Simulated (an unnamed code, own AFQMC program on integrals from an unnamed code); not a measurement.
# GaBr+ (quartet): AFQMC on the coupled-cluster ladder at distance Ga1–Br2 = 8.468 Å, cc-pVDZ, part 2 of 2

unnamed code, Gaussian basis, and an in-house AFQMC program on its integrals; all values are calculated; cc-pVDZ, frozen cores. Earlier steps stand in the parts before.

### 10 Phaseless AFQMC, CISD trial on UHF

It reads the integrals that the CCSD(T) run on this determinant wrote.

Started as:

```bash
> afqmc ham --method phaseless --trial cisd --walkers 70 --populations 1 --least-time 40 --time-step 0.005 --steps-per-block 50 --equilibration-blocks 40 --max-blocks 300 --target-error 0.00072 --factor-cut 1e-05 --start spin_pure --seed 1235 --release-times 0.24,0.51,0.99,1.62,2.4 --release-step 0.03 --release-every 4 --taylor-order 6
```

What it wrote:

```text
orbitals 26  electrons 6 3  factors 138 of 636
reference energy -4495.19433854 Eh
CCSD correlation -0.11003720 Eh in 11 cycles, weight of the determinant in the CISD state 0.9469
energy of the start -4495.304321 Eh
 block  time / (1/Eh)  mean weight  energy / Eh
     1     0.250  1.0000  -4495.303643
     2     0.500  0.9997  -4495.303976
     3     0.750  0.9999  -4495.305006
     4     1.000  1.0001  -4495.304766
     5     1.250  0.9996  -4495.304869
     6     1.500  1.0009  -4495.305645
     7     1.750  1.0002  -4495.305160
     8     2.000  1.0002  -4495.305100
     9     2.250  1.0003  -4495.304650
    10     2.500  1.0001  -4495.304648
    11     2.750  1.0002  -4495.305641
    16     4.000  0.9996  -4495.305192
    21     5.250  1.0014  -4495.305358
    26     6.500  0.9982  -4495.305000
    31     7.750  1.0000  -4495.304976
    36     9.000  1.0003  -4495.305421
    41    10.250  0.9991  -4495.305754
    46    11.500  0.9994  -4495.305281
    51    12.750  1.0002  -4495.307966
    56    14.000  0.9992  -4495.306618
    61    15.250  0.9998  -4495.305285
    66    16.500  1.0025  -4495.303571
    71    17.750  0.9997  -4495.304854
    76    19.000  1.0010  -4495.304952
    81    20.250  0.9983  -4495.306460
    86    21.500  1.0008  -4495.304683
    91    22.750  0.9953  -4495.305034
    96    24.000  1.0000  -4495.304825
   101    25.250  1.0011  -4495.305578
   106    26.500  0.9998  -4495.305297
   111    27.750  1.0015  -4495.305285
   116    29.000  1.0003  -4495.305056
   121    30.250  1.0020  -4495.305195
   126    31.500  1.0001  -4495.305062
   131    32.750  1.0007  -4495.304472
   136    34.000  0.9988  -4495.307205
   141    35.250  1.0000  -4495.305722
   146    36.500  1.0019  -4495.305903
   151    37.750  0.9983  -4495.305236
   156    39.000  1.0010  -4495.306369
   161    40.250  0.9998  -4495.305267
   166    41.500  0.9986  -4495.304549
   171    42.750  0.9868  -4495.306013
   176    44.000  1.0006  -4495.306549
   181    45.250  0.9997  -4495.305045
   186    46.500  1.0005  -4495.306287
   191    47.750  1.0013  -4495.305646
   196    49.000  1.0000  -4495.306331
blocks merged  error / Eh  count
     1  0.000065  160
     2  0.000078  80
     4  0.000089  40
     8  0.000100  20
    16  0.000127  10
released: time / (1/Eh)  energy / Eh  error  mean overlap
  0.24  -4495.305736  0.000131  0.9968
  0.51  -4495.305603  0.000106  0.9826
  0.99  -4495.305461  0.000133  0.9935
  1.62  -4495.305285  0.000100  1.0185
  2.40  -4495.305724  0.000154  0.9902
energy -4495.305501 +/- 0.000100 Eh
```

Energy -122323.4943 ± 0.0027 eV. Caveats: constraint bias not in the error. The error still grows with block length (0.0024 to 0.0035 eV), so the bar may be too small.

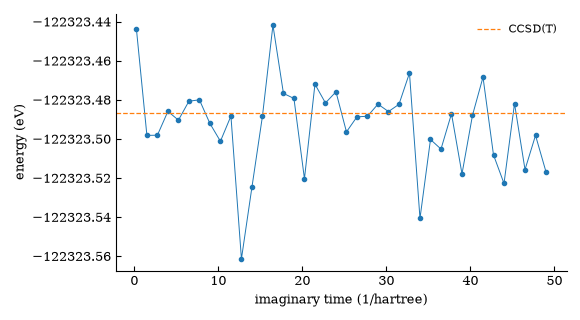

Block energies along the walk.

### 11 Phaseless AFQMC, single-determinant trial on UHF

It reads the integrals that the CCSD(T) run on this determinant wrote.

Started as:

```bash
> afqmc ham --method phaseless --trial hf --walkers 140 --populations 1 --least-time 40 --time-step 0.005 --steps-per-block 20 --equilibration-blocks 160 --max-blocks 600 --target-error 0.00216 --factor-cut 1e-05 --start spin_pure --seed 3560 --taylor-order 6
```

What it wrote:

```text
orbitals 26  electrons 6 3  factors 138 of 636
reference energy -4495.19433854 Eh
CCSD correlation -0.11003720 Eh in 11 cycles, weight of the determinant in the CISD state 0.9469
energy of the start -4495.194394 Eh
 block  time / (1/Eh)  mean weight  energy / Eh
     1     0.100  1.0002  -4495.213796
     2     0.200  1.0007  -4495.230495
     3     0.300  1.0007  -4495.248259
     4     0.400  1.0000  -4495.259523
     5     0.500  0.9999  -4495.270678
     6     0.600  1.0007  -4495.272018
     7     0.700  1.0007  -4495.275145
     8     0.800  1.0002  -4495.281660
     9     0.900  1.0010  -4495.288379
    10     1.000  0.9984  -4495.292033
    15     1.500  0.9998  -4495.294082
    29     2.900  1.0001  -4495.296526
    43     4.300  1.0004  -4495.307079
    57     5.700  1.0002  -4495.314775
    71     7.100  1.0011  -4495.306454
    85     8.500  1.0003  -4495.316557
    99     9.900  1.0005  -4495.309587
   113    11.300  1.0004  -4495.318999
   127    12.700  0.9998  -4495.298859
   141    14.100  1.0001  -4495.299763
   155    15.500  0.9997  -4495.290637
   169    16.900  0.9995  -4495.302711
   183    18.300  0.9991  -4495.301310
   197    19.700  1.0001  -4495.306639
   211    21.100  0.9998  -4495.308126
   225    22.500  0.9987  -4495.302499
   239    23.900  1.0013  -4495.294557
   253    25.300  1.0003  -4495.313822
   267    26.700  1.0005  -4495.305854
   281    28.100  1.0000  -4495.288862
   295    29.500  1.0011  -4495.307675
   309    30.900  1.0023  -4495.298228
   323    32.300  1.0021  -4495.303161
   337    33.700  0.9987  -4495.307572
   351    35.100  0.9995  -4495.296230
   365    36.500  1.0002  -4495.296361
   379    37.900  1.0010  -4495.304224
   393    39.300  1.0011  -4495.304763
   407    40.700  1.0011  -4495.319991
   421    42.100  0.9987  -4495.304846
   435    43.500  1.0001  -4495.302059
   449    44.900  0.9982  -4495.305010
   463    46.300  0.9989  -4495.306984
   477    47.700  1.0001  -4495.287553
   491    49.100  1.0004  -4495.304556
   505    50.500  1.0005  -4495.308435
   519    51.900  1.0001  -4495.296840
   533    53.300  1.0011  -4495.311172
   547    54.700  0.9991  -4495.299477
blocks merged  error / Eh  count
     1  0.000388  400
     2  0.000521  200
     4  0.000699  100
     8  0.000898  50
    16  0.001007  25
    32  0.001187  12
energy -4495.301969 +/- 0.001007 Eh
```

Hardware: 1 thread of Intel Xeon Platinum 8259CL at 2.50GHz (Skylake/Cascade Lake), shared host.

Energy -122323.3982 ± 0.0274 eV. Caveats: constraint bias not in the error.

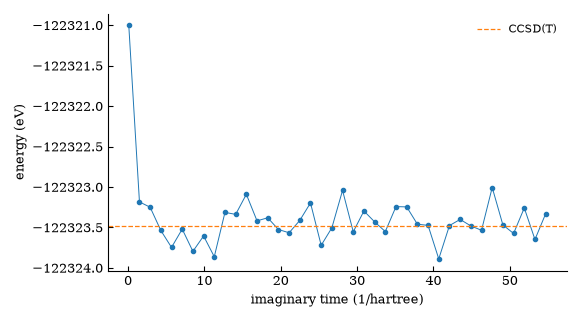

Block energies along the walk.

### 12 Phaseless AFQMC, CISD trial on UHF (settings varied)

It reads the integrals that the CCSD(T) run on this determinant wrote.

Started as:

```bash
> afqmc ham --method phaseless --trial cisd --walkers 80 --populations 1 --least-time 40 --time-step 0.02 --steps-per-block 25 --equilibration-blocks 20 --max-blocks 120 --target-error 0.00144 --factor-cut 1e-05 --start determinant --seed 4258 --taylor-order 6
```

What it wrote:

```text
orbitals 26  electrons 6 3  factors 138 of 636
reference energy -4495.19433854 Eh
CCSD correlation -0.11003720 Eh in 11 cycles, weight of the determinant in the CISD state 0.9469
energy of the start -4495.304376 Eh
 block  time / (1/Eh)  mean weight  energy / Eh
     1     0.500  1.0046  -4495.303975
     2     1.000  1.0007  -4495.305051
     3     1.500  1.0003  -4495.305348
     4     2.000  0.9988  -4495.306555
     5     2.500  0.9995  -4495.306947
     6     3.000  0.9961  -4495.305478
     7     3.500  0.9987  -4495.305594
     8     4.000  1.0003  -4495.306513
     9     4.500  0.9938  -4495.305754
    10     5.000  1.0023  -4495.305604
    11     5.500  0.9977  -4495.304446
    13     6.500  0.9997  -4495.304676
    15     7.500  0.9995  -4495.305584
    17     8.500  1.0050  -4495.305881
    19     9.500  0.9957  -4495.305090
    21    10.500  1.0057  -4495.304784
    23    11.500  1.0026  -4495.304599
    25    12.500  1.0014  -4495.305220
    27    13.500  1.0056  -4495.304244
    29    14.500  0.9998  -4495.304864
    31    15.500  1.0085  -4495.305600
    33    16.500  1.0006  -4495.304535
    35    17.500  1.0013  -4495.305670
    37    18.500  1.0056  -4495.305774
    39    19.500  1.0080  -4495.304499
    41    20.500  0.9929  -4495.305294
    43    21.500  0.9995  -4495.306154
    45    22.500  1.0019  -4495.304513
    47    23.500  1.0036  -4495.305463
    49    24.500  1.0019  -4495.306294
    51    25.500  1.0050  -4495.305264
    53    26.500  1.0001  -4495.305169
    55    27.500  1.0030  -4495.304687
    57    28.500  1.0085  -4495.304726
    59    29.500  0.9969  -4495.305511
    61    30.500  0.9983  -4495.305028
    63    31.500  1.0052  -4495.306127
    65    32.500  0.9973  -4495.305702
    67    33.500  0.9952  -4495.305475
    69    34.500  0.9958  -4495.305641
    71    35.500  0.9929  -4495.306392
    73    36.500  1.0033  -4495.304966
    75    37.500  0.9982  -4495.305066
    77    38.500  0.9973  -4495.307362
    79    39.500  0.9977  -4495.304937
    81    40.500  0.9893  -4495.304967
    83    41.500  0.9942  -4495.305474
    85    42.500  1.0000  -4495.305207
    87    43.500  1.0013  -4495.304466
    89    44.500  1.0019  -4495.305048
    91    45.500  0.9996  -4495.305481
    93    46.500  1.0039  -4495.305761
    95    47.500  1.0020  -4495.305006
    97    48.500  0.9957  -4495.305406
    99    49.500  1.0028  -4495.306505
blocks merged  error / Eh  count
     1  0.000078  80
     2  0.000079  40
     4  0.000083  20
     8  0.000088  10
energy -4495.305246 +/- 0.000083 Eh
```

Hardware: 1 thread of Intel Xeon Platinum 8259CL at 2.50GHz (Skylake/Cascade Lake), shared host.

Energy -122323.4873 ± 0.0023 eV. Caveats: constraint bias not in the error.

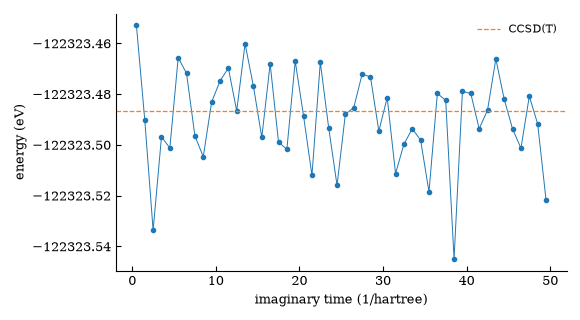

Block energies along the walk.

### 13 Free-projection AFQMC, CID trial on UHF (settings varied)

It reads the integrals that the CCSD(T) run on this determinant wrote.

Started as:

```bash
> afqmc ham --method free --trial cid --walkers 100 --time-step 0.01 --max-blocks 30 --target-error 0.00144 --factor-cut 1e-05 --seed 5913 --times 0.0,0.5,1.0,2.0,3.0,4.0 --taylor-order 4
```

What it wrote:

```text
orbitals 26  electrons 6 3  factors 138 of 636
reference energy -4495.19433854 Eh
CCSD correlation -0.11003720 Eh in 11 cycles, weight of the determinant in the CISD state 0.9469
repeat  energy at the last time / Eh  error
    10  -4495.305664  0.000130
    20  -4495.305675  0.000087
    30  -4495.305625  0.000073
time / (1/Eh)  energy / Eh  error  mean overlap
  0.00  -4495.304319  0.000040  1.0550
  0.50  -4495.305292  0.000056  1.0563
  1.00  -4495.305458  0.000050  1.0615
  2.00  -4495.305389  0.000081  1.0535
  3.00  -4495.305561  0.000078  1.0684
  4.00  -4495.305625  0.000073  1.0432
energy -4495.305625 +/- 0.000073 Eh
```

Hardware: 1 thread of Intel Xeon Platinum 8259CL at 2.50GHz (Skylake/Cascade Lake), shared host.

Energy -122323.4977 ± 0.0020 eV. Caveats: remainder of the start not in the error.

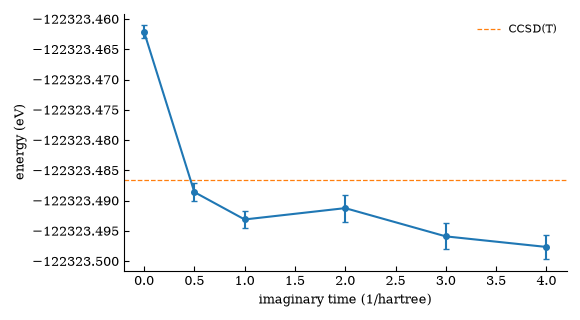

Energy against projection time, with error bars.

### 14 All levels side by side

On the UHF determinant, counted from CCSDT(Q) (a yardstick, not exact):

```
                                                             level   energy (eV)  from CCSDT(Q) (kcal/mol)  statistical error (kcal/mol)
                                                                HF  -122320.4694                    +69.76                                       
                                                               MP2  -122323.0368                    +10.56                                       
                                                              CCSD  -122323.4637                     +0.71                                       
                                                           CCSD(T)  -122323.4866                     +0.18                                       
                                                          CCSDT(Q)  -122323.4946                      0.00                                       
               Phaseless AFQMC, CISD trial, step 0.005, 70 walkers  -122323.4943                     +0.01                          0.06
Phaseless AFQMC, single-determinant trial, step 0.005, 140 walkers  -122323.3982                     +2.22                          0.63
                Phaseless AFQMC, CISD trial, step 0.02, 80 walkers  -122323.4873                     +0.17                          0.05
          Free-projection AFQMC, CID trial, step 0.01, 100 walkers  -122323.4977                     -0.07                          0.05
```

The functionals' totals stand on their own zeros and serve differences with other points: PBE -122391.440 eV; r2SCAN -122408.849 eV; PBE0 -122394.576 eV; B3LYP -122411.852 eV; wB97M-V -122402.189 eV; B2PLYP -122386.441 eV.

### 15 Summary of results

This closing draws on all 2 parts.

| quantity | value |
| --- | --- |
| CCSD(T) on UHF from CCSDT(Q) | +0.18 kcal/mol |
| Phaseless AFQMC, CISD trial on UHF from CCSDT(Q) | +0.01 ± 0.06 kcal/mol |
| Phaseless AFQMC, single-determinant trial on UHF from CCSDT(Q) | +2.22 ± 0.63 kcal/mol |

What this shows: On UHF the phaseless walk with the CISD trial lies +0.01 kcal/mol from CCSDT(Q), within three error bars. A single-determinant trial moves the result by +2.22 kcal/mol. Error bars are statistical and leave out the constraint, the time step and what remains of the start.
